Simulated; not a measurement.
## Electronic structure of KAuF in real space

The calculation's input:

```
crystal:
  lattice:
    - [2.114148, 3.661807, 0.0]
    - [-2.114148, 3.661807, 0.0]
    - [0.0, 0.0, 8.867952]
  atoms:
    - { symbol: Au, position: [0.3333, 0.3334, 0.25] }
    - { symbol: Au, position: [0.6666, 0.6667, 0.75] }
    - { symbol: K, position: [0.0, 0.0, 0.0] }
    - { symbol: K, position: [0.0, 0.0, 0.5] }
    - { symbol: F, position: [0.3333, 0.3334, 0.75] }
    - { symbol: F, position: [0.6666, 0.6667, 0.25] }
  symmetry: { tolerance: 0.0003 }
kpoints:
  mp_grid: { grid: [3, 3, 1], shift: [0, 0, 0] }
magnetization:
  spin_polarized: false
scf:
  occupations: { method: fermi_dirac }
hamiltonian:
  pseudopotentials: { kind: paw }
  xc: pbe0
basis:
  ecutwfc: 420
  fft_grid_basis: typed
output:
  forces: true
  stress: true
  eigenvalues: true
  bader: true
  populations: true
  elf: true
  write_potential: true
  volumetric_format: npy
  dos:
    e_range: [-12, 8]
    de: 0.05
    projected: { site_lists: { Au: [Au], F: [F], K: [K] } }
    method: { smearing: { sigma: 0.1, scheme: gaussian } }
```

Below, planes, directions and counts refer to the conventional cell (a = 4.23 Å, b = 4.23 Å, c = 8.87 Å, α = 90.00°, β = 90.00°, γ = 120.00°).

Space group P6₃/mmc; built by placing these elements on a known structure type; computed pressure about 2 GPa in this cell.

All numbers below come from DFT, PAW plane waves, PBE0.

In a PAW calculation such maps are meaningful between the atoms, not at the nuclei.

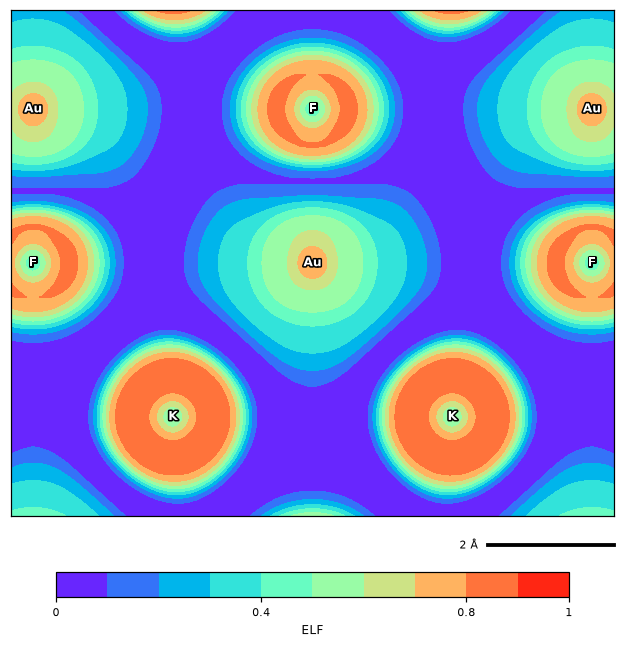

Figure 1. Electron localisation function on the (110) plane of the conventional cell.

Q: Describe what can be read from this map.

A:
- The plane passes through Au, K and F nuclei.
- Au–F (2.44 Å): the ELF is about 0.10 at the midpoint (no localised pair shows between them).
- K–F (3.30 Å): the ELF is about 0 at the midpoint: no localised pair shows between them.
- The features right at Au and K lie inside the PAW spheres, where the map follows smoothed inner orbitals and isn't to be read closely.

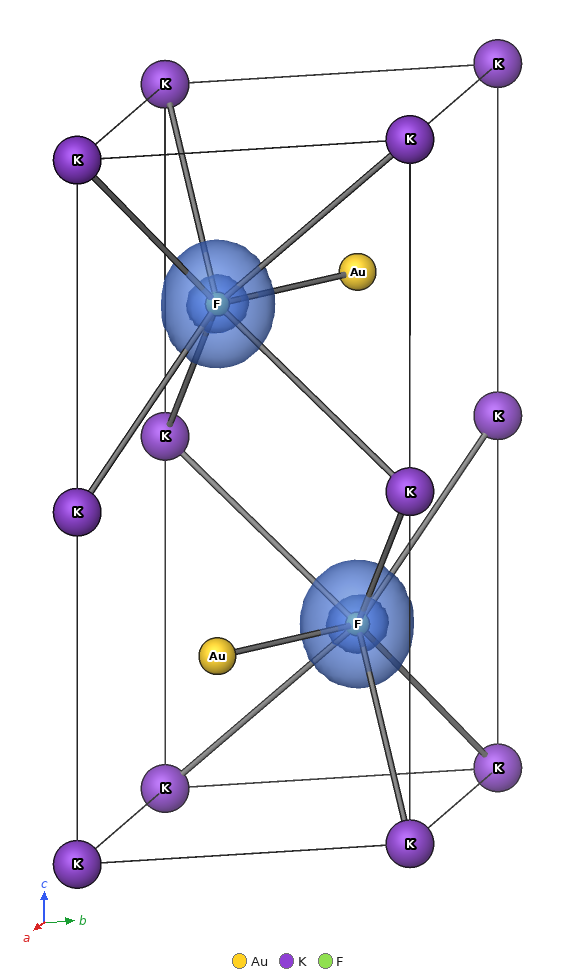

Figure 2. Isosurface of the ELF at 0.75 (blue), seen slightly off an axis. Core shells are left out. Sticks mark near contacts.

Q: Where are the electrons localised?

A: At this value the surface marks out two regions wrapped around F (the valence shell of each), counted in one cell of 6 atoms. Any copies at cell faces, edges or corners count once.

Q: Metal or insulator at this level of theory?

A: It is metallic or semimetallic at this level of theory: no gap opens.

Q: Which way does charge flow, and how much by Bader's partition?

A: Electrons move from K towards F. Bader charges: Au −0.02, K +0.79 and F −0.77 e.

Timing: the run behind this (6 atoms in its input) took 30 s of wall time on 2 threads (processor not recorded). The program was a development build.
